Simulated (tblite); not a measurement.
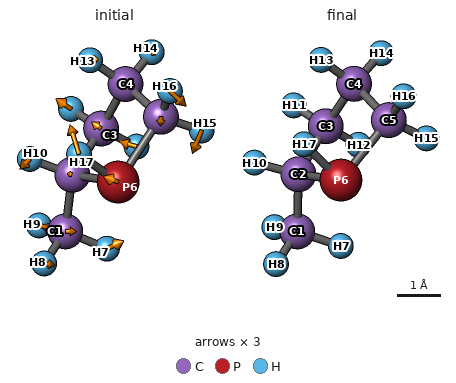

The structure of C$_{5}$H$_{11}$P before (left) and after (right) a relaxation, at one scale. The orange arrows give the displacements, magnified 3 times.

A ball-and-stick model, seen from a free direction.

Method: GFN2-xTB geometry optimisation, gas phase (tblite 0.8.0). 

**What changed between the two?**

H17 moves most after the best rigid fit: 0.26 Å. Largest moves by element: H 0.26 Å, P 0.15 Å, C 0.10 Å. Near-neighbour distances that change, for instance: C2–P6 1.873 → 1.894 Å, C4–C5 1.508 → 1.524 Å, P6–H17 1.421 → 1.405 Å, C3–C4 1.537 → 1.524 Å. Among the angles between lasting bonds that change: C5–P6–H17 96.3° → 93.9°, C2–C3–C4 105.8° → 108.1°, C2–C3–H12 111.4° → 109.1°. The energy falls by 1.19 kcal/mol in 60 geometry steps. Cost: 0.31 s on 1 thread of Arm Neoverse V1, on a shared host.
